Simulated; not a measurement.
# Layer-resolved density of states of Ca/Co(0001)

The density of states of Ca/Co(0001), projected onto the atoms of each layer (PBE, 6 × 6 k-points in the plane). Symbols along the top name the layers, the dashed line is the Fermi level. The brightest or darkest 1 % of values share one colour.

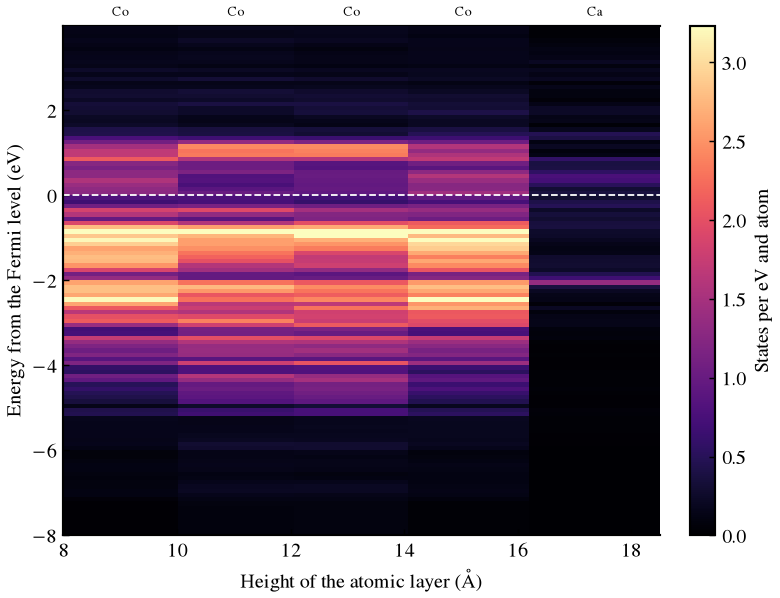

The filled Ca states in this window gather around −1.8 eV: 49 % of them lie within 0.75 eV of it. Within 1 eV of the Fermi level the Co layer at 9.0 Å has the most states, 1.64 per eV and atom, and the Ca layer at 17.4 Å (one atom a cell, where full layers have four) the fewest, 0.40. There is one Ca atom to 21.8 Å² of surface. Ca sits on the upper face alone, in fcc hollows; whether it would rather sit elsewhere isn't told here. The lower face is bare.

Unless a measurement is named, the values are calculated.

Run time: 8 min on 4 threads of Arm Neoverse V1, shared host (relaxation of atoms and DOS, PBE, spin-polarised, CaCo16, 17 atoms, k-mesh 6×6×1, cutoff 420 eV).
